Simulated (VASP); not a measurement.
Run report: AlIn$_{3}$N$_{2}$, geometry relaxation (part 1 of 5)

System: AlIn$_{3}$N$_{2}$ (6 atoms in the cell).
Method: Kohn-Sham DFT of a periodic cell, PBE, VASP PAW PBE potentials, recommended, no spin polarisation (VASP 6.6.1).

The structure was built on a prototype by a generator; it need not be a known phase. The run did not end well.

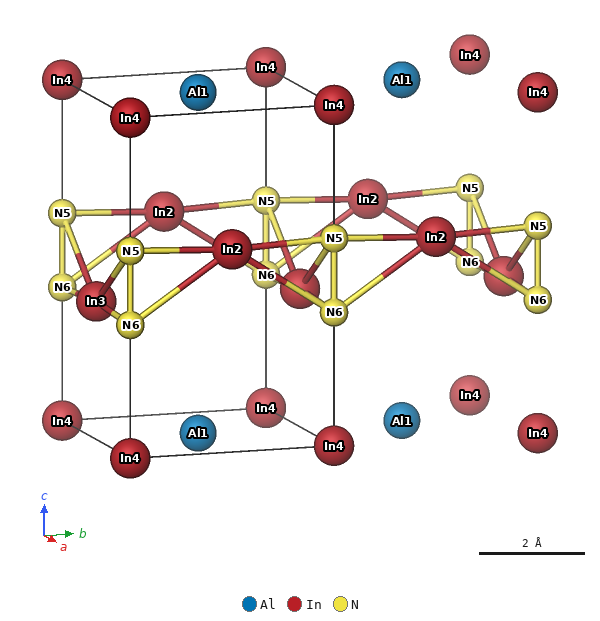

Figure 1. The input geometry (ball-and-stick view of the cell of the calculation, repeated 1 × 2 × 1, seen slightly off an axis; atoms are numbered from 1 in the order of the input).

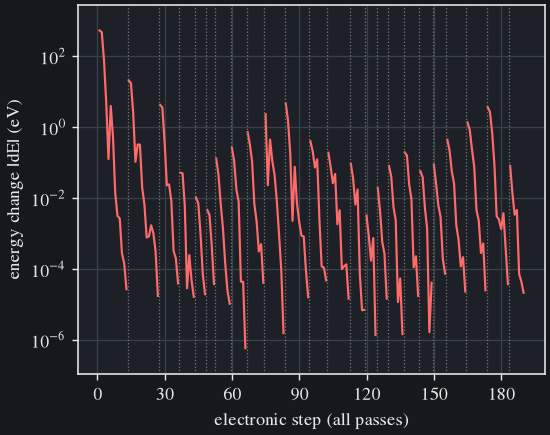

Figure 2. Convergence of the self-consistent field: energy change |dE| against the electronic step. Each stretch between dotted lines is the SCF of one geometry step of a relaxation. The 24 ionic steps take 4 to 14 electronic steps each. The density is held fixed in the first few steps, and dE rises again when its update begins.

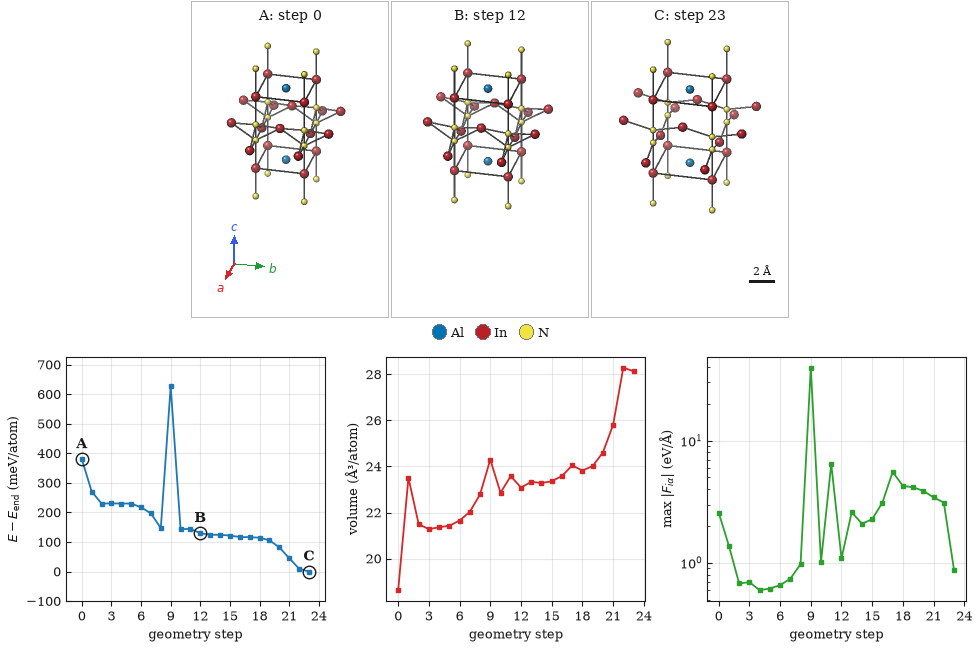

Figure 3. Frames of the relaxation (ball-and-stick view of the cell of the calculation, with bonded neighbours outside it, seen at an oblique angle) above the curves, on which the letters mark them (steps are counted from 0).

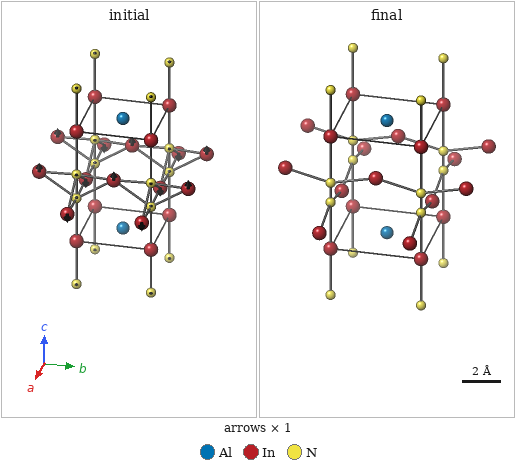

Figure 4. Before (left) and after (right) the relaxation, at one scale (ball-and-stick view of the cell of the calculation, with bonded neighbours outside it, seen at an oblique angle). The black arrows give the displacements (without the part carried along by the change of the cell), at true length. The relaxation stopped without meeting its thresholds, so the last structure isn't shown to be converged. Over 23 geometry steps the energy falls by 380 meV per atom. The largest force component goes from 2.6 to 0.87 eV/Å. The largest moves relative to the cell, 0.53 Å, are those of In2 and In3. Largest moves by element: In 0.53 Å, N 0.15 Å. Al stays in place. The volume changes by +51.0 %, with a = b 4.106 → 4.987 Å (+21.5 %), c 6.629 → 6.787 Å (+2.4 %). Distances before and after: In2–N6 2.457 → 3.056 Å, In2–N5 2.055 → 2.561 Å, N5–N6 1.440 → 1.182 Å, In4–N5 2.595 → 2.802 Å. Among the angles that change: N6–In3–N6 174.9° → 153.6°, In3–N6–In3 174.9° → 153.6°, In3–N6–In4 92.6° → 76.8°. The space group stays P-4m2 (No. 115). (Atoms are counted from 1 in the order of the input.)

The input and output of the run follow.

## INCAR
```
PREC     = Normal         # precision mode
ENCUT    = 520            # plane-wave cutoff, eV
EDIFF    = 1E-4           # SCF threshold, eV
ISMEAR   = 0              # smearing method
SIGMA    = 0.15           # smearing width, eV
LREAL    = False          # projectors in reciprocal space
LASPH    = True           # aspherical terms in the spheres
NELM     = 60             # most SCF steps
ALGO     = Fast           # electronic algorithm
ISIF     = 3              # what is computed and relaxed
LWAVE    = False          # write WAVECAR
LCHARG   = False          # write CHGCAR
GGA      = PE             # functional
IBRION   = 2              # ionic algorithm
NSW      = 24             # ionic steps
EDIFFG   = -0.08          # ionic threshold
```

## KPOINTS
```
Automatic mesh
0
Gamma
  4 4 2
```

## POSCAR
```
AlIn3N2
1.0
    4.1062406900      0.0000000000      0.0000000000
    0.0000000000      4.1062406900      0.0000000000
    0.0000000000      0.0000000000      6.6294209200
Al In N
1 3 2
Direct
    0.5000000000      0.5000000000      0.0000000000
    0.0000000000      0.5000000000      0.5948425100
    0.5000000000      0.0000000000      0.4051574900
    0.0000000000      0.0000000000      0.0000000000
    0.0000000000      0.0000000000      0.6086381600
    0.0000000000      0.0000000000      0.3913618400
```

Launched with:
```bash
cat potpaw_PBE.64/Al/POTCAR potpaw_PBE.64/In_d/POTCAR potpaw_PBE.64/N/POTCAR > POTCAR
mpirun -np 1 vasp_std > vasp.out
```

## OSZICAR
```
N       E                     dE             d eps       ncg     rms          rms(c)
DAV:   1     0.529671593661E+03    0.52967E+03   -0.24396E+04   744   0.212E+03
DAV:   2     0.537505685316E+02   -0.47592E+03   -0.46637E+03   765   0.511E+02
DAV:   3    -0.211490401637E+02   -0.74900E+02   -0.72436E+02   979   0.205E+02
DAV:   4    -0.257589694824E+02   -0.46099E+01   -0.45889E+01   978   0.508E+01
DAV:   5    -0.258845445539E+02   -0.12558E+00   -0.12555E+00  1139   0.824E+00    0.149E+01
RMM:   6    -0.219442583999E+02    0.39403E+01   -0.18314E+01   838   0.191E+01    0.729E+00
RMM:   7    -0.214208631671E+02    0.52340E+00   -0.19711E+00   774   0.104E+01    0.405E+00
RMM:   8    -0.214072544279E+02    0.13609E-01   -0.81462E-01   910   0.471E+00    0.132E+00
RMM:   9    -0.214041193687E+02    0.31351E-02   -0.11937E-01   875   0.279E+00    0.388E-01
RMM:  10    -0.214068022242E+02   -0.26829E-02   -0.39378E-02  1058   0.117E+00    0.292E-01
RMM:  11    -0.214070761588E+02   -0.27393E-03   -0.54910E-03   906   0.471E-01    0.186E-01
RMM:  12    -0.214072177532E+02   -0.14159E-03   -0.14531E-03   728   0.229E-01    0.782E-02
RMM:  13    -0.214071907714E+02    0.26982E-04   -0.43688E-04   566   0.146E-01
   1 F= -.21407191E+02 E0= -.21395620E+02  d E =-.214072E+02
       N       E                     dE             d eps       ncg     rms          rms(c)
DAV:   1    -0.422460299417E+02   -0.20839E+02   -0.10472E+03   994   0.585E+02    0.734E+01
RMM:   2    -0.251043449209E+02    0.17142E+02   -0.67743E+01   792   0.982E+01    0.152E+01
RMM:   3    -0.225772921972E+02    0.25271E+01   -0.16411E+01   869   0.508E+01    0.235E+01
RMM:   4    -0.226823841215E+02   -0.10509E+00   -0.62433E+00   933   0.206E+01    0.233E+01
RMM:   5    -0.223574916335E+02    0.32489E+00   -0.88687E-01   872   0.913E+00    0.101E+01
RMM:   6    -0.220358268589E+02    0.32166E+00   -0.10878E+00   874   0.106E+01    0.110E+01
RMM:   7    -0.220554709319E+02   -0.19644E-01   -0.21141E-01   965   0.380E+00    0.337E+00
RMM:   8    -0.220621617070E+02   -0.66908E-02   -0.58908E-02  1112   0.178E+00    0.221E+00
RMM:   9    -0.220629368975E+02   -0.77519E-03   -0.48409E-03  1027   0.509E-01    0.166E+00
RMM:  10    -0.220621081303E+02    0.82877E-03   -0.50666E-03   793   0.779E-01    0.123E+00
RMM:  11    -0.220638165448E+02   -0.17084E-02   -0.52413E-03   775   0.693E-01    0.157E+00
RMM:  12    -0.220627977141E+02    0.10188E-02   -0.16994E-03   819   0.443E-01    0.916E-01
RMM:  13    -0.220624938219E+02    0.30389E-03   -0.92656E-04   792   0.273E-01    0.178E-01
RMM:  14    -0.220625112883E+02   -0.17466E-04   -0.37186E-04   543   0.137E-01
   2 F= -.22062511E+02 E0= -.22040882E+02  d E =-.655321E+00
       N       E                     dE             d eps       ncg     rms          rms(c)
DAV:   1    -0.262626804139E+02   -0.42002E+01   -0.12270E+02   980   0.144E+02    0.157E+01
RMM:   2    -0.226964901895E+02    0.35662E+01   -0.12756E+01   815   0.387E+01    0.488E+00
RMM:   3    -0.223139175026E+02    0.38257E+00   -0.22469E+00   803   0.119E+01    0.186E+00
RMM:   4    -0.222911120770E+02    0.22805E-01   -0.77150E-01   919   0.630E+00    0.241E+00
RMM:   5    -0.223154652456E+02   -0.24353E-01   -0.21516E-01  1089   0.328E+00    0.373E+00
RMM:   6    -0.223072993527E+02    0.81659E-02   -0.33542E-02   936   0.113E+00    0.316E+00
RMM:   7    -0.223069765732E+02    0.32278E-03   -0.12318E-02   895   0.658E-01    0.272E+00
RMM:   8    -0.223071763395E+02   -0.19977E-03   -0.36619E-03   885   0.367E-01    0.260E+00
RMM:   9    -0.223071370760E+02    0.39263E-04   -0.85479E-04   702   0.235E-01
   3 F= -.22307137E+02 E0= -.22292547E+02  d E =-.899946E+00
       N       E                     dE             d eps       ncg     rms          rms(c)
DAV:   1    -0.223590923909E+02   -0.51916E-01   -0.17201E+00   973   0.186E+01    0.177E+00
RMM:   2    -0.223093455201E+02    0.49747E-01   -0.14299E-01   814   0.439E+00    0.945E-01
RMM:   3    -0.223033223215E+02    0.60232E-02   -0.32205E-02   856   0.175E+00    0.586E-01
RMM:   4    -0.223033508237E+02   -0.28502E-04   -0.11420E-02   943   0.762E-01    0.454E-01
RMM:   5    -0.223035977536E+02   -0.24693E-03   -0.36254E-03   787   0.617E-01    0.908E-02
RMM:   6    -0.223036459148E+02   -0.48161E-04   -0.16823E-03   861   0.296E-01    0.110E-01
RMM:   7    -0.223036624522E+02   -0.16537E-04   -0.21356E-04   456   0.122E-01
   4 F= -.22303662E+02 E0= -.22289629E+02  d E =-.896472E+00
       N       E                     dE             d eps       ncg     rms          rms(c)
DAV:   1    -0.223140462746E+02   -0.10400E-01   -0.27504E-01  1001   0.755E+00    0.724E-01
RMM:   2    -0.223068992365E+02    0.71470E-02   -0.21552E-02   806   0.167E+00    0.316E-01
RMM:   3    -0.223058994009E+02    0.99984E-03   -0.44508E-03   825   0.684E-01    0.120E-01
RMM:   4    -0.223058259416E+02    0.73459E-04   -0.15533E-03   845   0.299E-01    0.372E-02
RMM:   5    -0.223058454635E+02   -0.19522E-04   -0.43796E-04   523   0.190E-01
   5 F= -.22305845E+02 E0= -.22291713E+02  d E =-.898655E+00
       N       E                     dE             d eps       ncg     rms          rms(c)
DAV:   1    -0.223104706841E+02   -0.46447E-02   -0.13407E-01   973   0.525E+00    0.398E-01
RMM:   2    -0.223071184381E+02    0.33522E-02   -0.10188E-02   809   0.114E+00    0.146E-01
RMM:   3    -0.223066539966E+02    0.46444E-03   -0.20705E-03   817   0.450E-01    0.577E-02
RMM:   4    -0.223066159932E+02    0.38003E-04   -0.78211E-04   660   0.211E-01
   6 F= -.22306616E+02 E0= -.22292390E+02  d E =-.899425E+00
       N       E                     dE             d eps       ncg     rms          rms(c)
DAV:   1    -0.224373193461E+02   -0.13067E+00   -0.14811E+01   999   0.311E+01    0.191E+00
RMM:   2    -0.223917939606E+02    0.45525E-01   -0.36636E-01   806   0.623E+00    0.800E-01
RMM:   3    -0.223848635787E+02    0.69304E-02   -0.95090E-02   912   0.280E+00    0.397E-01
RMM:   4    -0.223834491695E+02    0.14144E-02   -0.30456E-02   910   0.140E+00    0.282E-01
RMM:   5    -0.223835956012E+02   -0.14643E-03   -0.68897E-03  1026   0.646E-01    0.237E-01
RMM:   6    -0.223835703297E+02    0.25271E-04   -0.10273E-03   716   0.216E-01    0.887E-02
RMM:   7    -0.223835598513E+02    0.10478E-04   -0.26931E-04   497   0.124E-01
   7 F= -.22383560E+02 E0= -.22372703E+02  d E =-.769439E-01
       N       E                     dE             d eps       ncg     rms          rms(c)
DAV:   1    -0.226426083604E+02   -0.25904E+00   -0.41543E+01  1048   0.534E+01    0.312E+00
RMM:   2    -0.225317493033E+02    0.11086E+00   -0.10334E+00   806   0.105E+01    0.135E+00
RMM:   3    -0.225145024684E+02    0.17247E-01   -0.26819E-01   938   0.476E+00    0.747E-01
RMM:   4    -0.225065306202E+02    0.79718E-02   -0.83813E-02   922   0.230E+00    0.427E-01
RMM:   5    -0.225064866073E+02    0.44013E-04   -0.16986E-02  1058   0.101E+00    0.353E-01
RMM:   6    -0.225064430480E+02    0.43559E-04   -0.27120E-03   895   0.325E-01    0.119E-01
RMM:   7    -0.225064424613E+02    0.58661E-06   -0.71310E-04   650   0.200E-01
   8 F= -.22506442E+02 E0= -.22491417E+02  d E =-.199826E+00
       N       E                     dE             d eps       ncg     rms          rms(c)
DAV:   1    -0.232295752988E+02   -0.72313E+00   -0.17801E+02  1033   0.119E+02    0.627E+00
RMM:   2    -0.229088302265E+02    0.32075E+00   -0.46857E+00   791   0.227E+01    0.275E+00
RMM:   3    -0.228020607188E+02    0.10677E+00   -0.10818E+00   896   0.111E+01    0.116E+00
RMM:   4    -0.228087537034E+02   -0.66930E-02   -0.36728E-01   878   0.482E+00    0.847E-01
RMM:   5    -0.228064948442E+02    0.22589E-02   -0.73590E-02  1042   0.220E+00    0.762E-01
RMM:   6    -0.228068077975E+02   -0.31295E-03   -0.10221E-02  1007   0.667E-01    0.595E-01
RMM:   7    -0.228063045561E+02    0.50324E-03   -0.26859E-03   931   0.341E-01    0.135E-01
RMM:   8    -0.228062637665E+02    0.40790E-04   -0.73035E-04   645   0.204E-01
   9 F= -.22806264E+02 E0= -.22789650E+02  d E =-.499648E+00
       N       E                     dE             d eps       ncg     rms          rms(c)
DAV:   1    -0.204946143650E+02    0.23117E+01   -0.87384E+02   948   0.308E+02    0.182E+01
RMM:   2    -0.205176116048E+02   -0.22997E-01   -0.34209E+01   795   0.582E+01    0.677E+00
RMM:   3    -0.200702098165E+02    0.44740E+00   -0.66842E+00   880   0.266E+01    0.412E+00
RMM:   4    -0.199593291756E+02    0.11088E+00   -0.17935E+00   916   0.113E+01    0.259E+00
RMM:   5    -0.199141088105E+02    0.45220E-01   -0.38806E-01   940   0.555E+00    0.873E-01
RMM:   6    -0.199226786577E+02   -0.85698E-02   -0.12997E-01  1088   0.255E+00    0.647E-01
RMM:   7    -0.199236344198E+02   -0.95576E-03   -0.14301E-02  1067   0.765E-01    0.603E-01
RMM:   8    -0.199237265475E+02   -0.92128E-04   -0.21086E-03   865   0.267E-01    0.422E-01
RMM:   9    -0.199237249861E+02    0.15613E-05   -0.61895E-04   640   0.180E-01
  10 F= -.19923725E+02 E0= -.19900271E+02  d E =0.238289E+01
       N       E                     dE             d eps       ncg     rms          rms(c)
DAV:   1    -0.245849016684E+02   -0.46612E+01   -0.69736E+02   871   0.181E+02    0.222E+01
RMM:   2    -0.230712318052E+02    0.15137E+01   -0.24725E+01   813   0.423E+01    0.680E+00
RMM:   3    -0.228919061187E+02    0.17933E+00   -0.66510E+00   877   0.201E+01    0.635E+00
RMM:   4    -0.228941854399E+02   -0.22793E-02   -0.14217E+00   936   0.105E+01    0.455E+00
RMM:   5    -0.228182195393E+02    0.75966E-01   -0.34505E-01   858   0.495E+00    0.111E+00
RMM:   6    -0.228252563359E+02   -0.70368E-02   -0.13963E-01   964   0.283E+00    0.109E+00
RMM:   7    -0.228273614314E+02   -0.21051E-02   -0.27028E-02  1078   0.118E+00    0.125E+00
RMM:   8    -0.228282376769E+02   -0.87625E-03   -0.83692E-03   851   0.467E-01    0.276E+00
RMM:   9    -0.228274119065E+02    0.82577E-03   -0.60465E-03   823   0.476E-01    0.298E-01
RMM:  10    -0.228274996269E+02   -0.87720E-04   -0.10802E-03   781   0.233E-01    0.135E-01
RMM:  11    -0.228275157672E+02   -0.16140E-04   -0.21198E-04   462   0.108E-01
  11 F= -.22827516E+02 E0= -.22810709E+02  d E =-.520900E+00
       N       E                     dE             d eps       ncg     rms          rms(c)
DAV:   1    -0.232266724539E+02   -0.39917E+00   -0.17149E+02  1013   0.113E+02    0.672E+00
RMM:   2    -0.230179089930E+02    0.20876E+00   -0.56528E+00   795   0.228E+01    0.351E+00
RMM:   3    -0.229454804965E+02    0.72428E-01   -0.11531E+00   853   0.102E+01    0.225E+00
RMM:   4    -0.228223033335E+02    0.12318E+00   -0.37765E-01   921   0.553E+00    0.820E-01
RMM:   5    -0.228198684245E+02    0.24349E-02   -0.91976E-02  1024   0.234E+00    0.584E-01
RMM:   6    -0.228199865767E+02   -0.11815E-03   -0.19307E-02  1045   0.886E-01    0.347E-01
RMM:   7    -0.228200960624E+02   -0.10949E-03   -0.30426E-03   859   0.330E-01    0.132E-01
RMM:   8    -0.228200481050E+02    0.47957E-04   -0.77011E-04   664   0.186E-01
  12 F= -.22820048E+02 E0= -.22798948E+02  d E =-.513432E+00
       N       E                     dE             d eps       ncg     rms          rms(c)
DAV:   1    -0.230100655563E+02   -0.18997E+00   -0.75423E+01   808   0.588E+01    0.631E+00
RMM:   2    -0.229353945596E+02    0.74671E-01   -0.32959E+00   801   0.148E+01    0.259E+00
RMM:   3    -0.229617181221E+02   -0.26324E-01   -0.11529E+00   944   0.825E+00    0.212E+00
RMM:   4    -0.229139673483E+02    0.47751E-01   -0.18844E-01   967   0.361E+00    0.184E+00
RMM:   5    -0.229121387068E+02    0.18286E-02   -0.42933E-02   947   0.128E+00    0.102E+00
RMM:   6    -0.229075874646E+02    0.45512E-02   -0.12708E-02   892   0.845E-01    0.423E-01
```

Time and hardware: the PBE cell relaxation behind this (6 atoms in its input) lasted 5.8 min of wall time on one MPI rank of Intel Xeon Platinum 8259CL (Skylake/Cascade Lake). The host was shared with other jobs.
